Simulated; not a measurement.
## Electronic structure of CH$_{4}$CaFN in real space

Input file:

```
crystal:
  periodic: [false, false, false]
  atoms:
    - {symbol: C, position_ang: [-1.595916, -0.226736, 1.172435]}
    - {symbol: Ca, position_ang: [0.952707, 0.932011, 0.299132]}
    - {symbol: F, position_ang: [2.600195, 1.950709, -0.099102]}
    - {symbol: "N", position_ang: [-0.847971, 0.967944, 1.458987]}
    - {symbol: H, position_ang: [-2.596268, -0.071527, 0.709008]}
    - {symbol: H, position_ang: [-1.761390, -0.912068, 2.034114]}
    - {symbol: H, position_ang: [-1.049154, -0.861260, 0.425484]}
    - {symbol: H, position_ang: [-1.354581, 1.532308, 2.136523]}
basis:
  gaussian:
    orbitals: def2-TZVPD
output: {forces: true, orbitals: {seedname: orbitals}}
hamiltonian:
  xc: {name: PBE0}
```

Command:

```sh
dft run input.yaml --threads 2 --pin off --max-ram 4350MiB --events-out events.jsonl --progress --plain --runs-dir runs
```

Geometry: PBE0-D3(BJ)/def2-SVP.

Computed with isolated molecule in a Gaussian basis; Kohn-Sham density functional theory, functional PBE0.

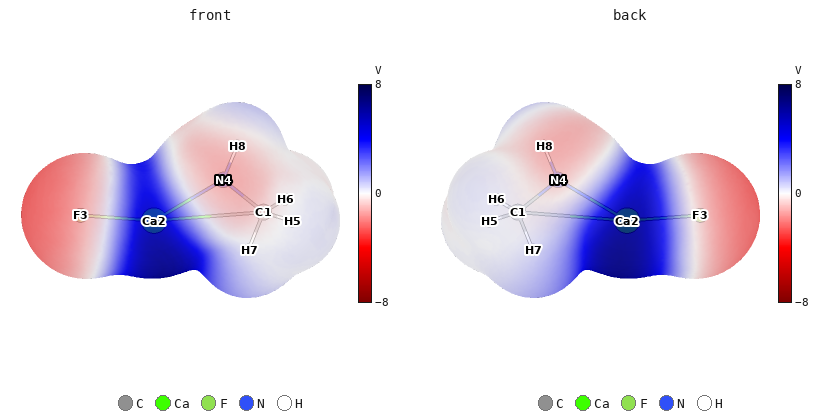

Figure 1. The molecular electrostatic potential painted on the density surface at 0.002 e/bohr³, seen from the front and from behind; red is negative and blue positive.

**Describe the electrostatic potential map.**

The most negative region (about −2.4 V) lies over F3, the most positive (about +6.6 V) over Ca2.

**How polar is the molecule by this calculation?**

Its dipole moment is 3.85 D.

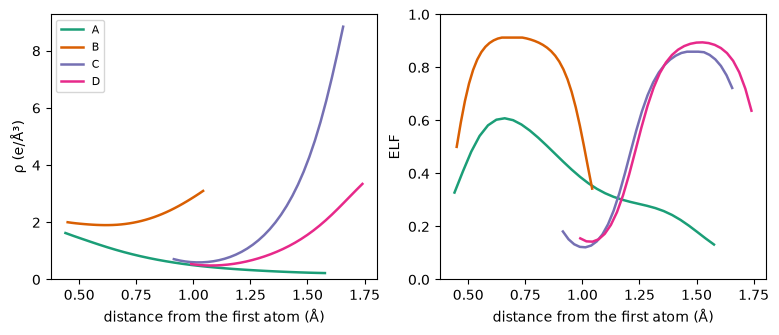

Figure 2. Electron density and electron localisation function along straight lines between neighbouring atoms. The curves leave out the atomic cores.

**Which curve belongs to which contact (Ca–F, Ca–N, C–Ca and C–N)? The first atom named is at distance zero.**

Curve A: C–Ca (2.93 Å): ρ is about 0.25 e/Å³ halfway; the ELF is about 0.20 at the midpoint. Curve B: C–N (1.44 Å): the density is about 2 e/Å³ at the midpoint; the ELF peaks at about 0.90 between the atoms, as expected for localised, covalent bonding. Curve C: Ca–F (1.98 Å): ρ at the midpoint is about 0.61 e/Å³; the ELF peaks at about 0.85 in the valence shell of F, 0.5 Å from its nucleus, and drops to about 0.10 between the two atoms; an ionic contact with no shared pair. Curve D: Ca–N (2.14 Å): ρ is about 0.49 e/Å³ halfway; the ELF peaks at about 0.90 in the valence shell of N, 0.6 Å from its nucleus, and drops to about 0.15 between the two atoms: a largely ionic contact.

Time and hardware: the run behind this (8 atoms in its input) needed 4.8 s on 2 threads of Arm Neoverse V1. The host was shared with other jobs. The program was a development build.
